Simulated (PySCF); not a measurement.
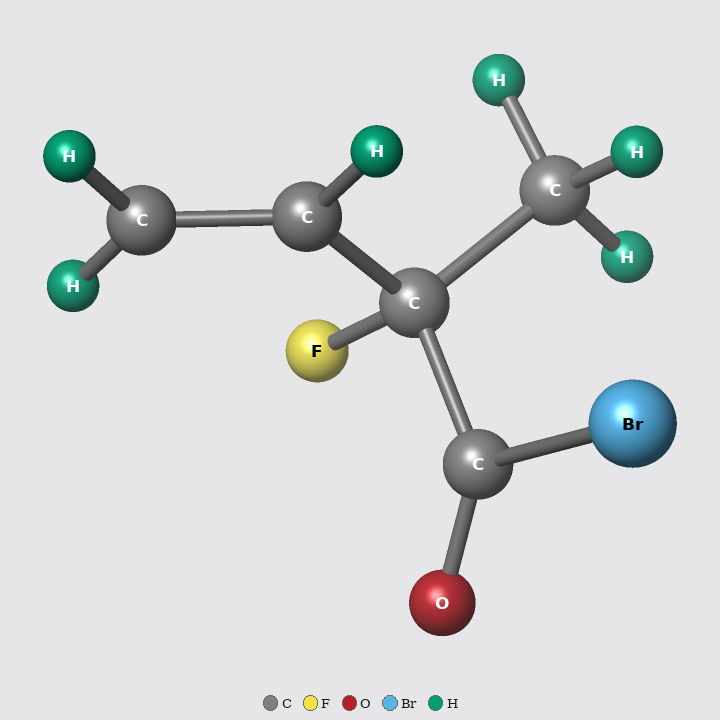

Computed geometry: GFN2-xTB optimisation. No frequency run is at hand to confirm it as a minimum. Level of theory: ωB97X-D/def2-SVPD, gas phase (PySCF 2.14.0). Excitations: vertical, linear response.

### Give the brightest of the 8 lowest singlets at this level.

7.36 eV.

### Estimate the HOMO energy (Kohn–Sham orbital).

−10.03 eV.

### Give the mean static polarisability at this level.

85.6 bohr³.

### What is the LUMO energy (Kohn–Sham orbital)?

0.14 eV.

The geometry is semi-empirical. Around Br such bond lengths and angles can be off by a tenth of an ångström or more and by several degrees, and values that hang on the shape move with them.

Time and hardware: the TDDFT wB97X-D/def2-SVPD run behind this (14 atoms in its input) took 66 s on one thread of Arm Neoverse V1, with a peak memory of 0.99 GiB. The host was shared with other jobs, which can slow a run.
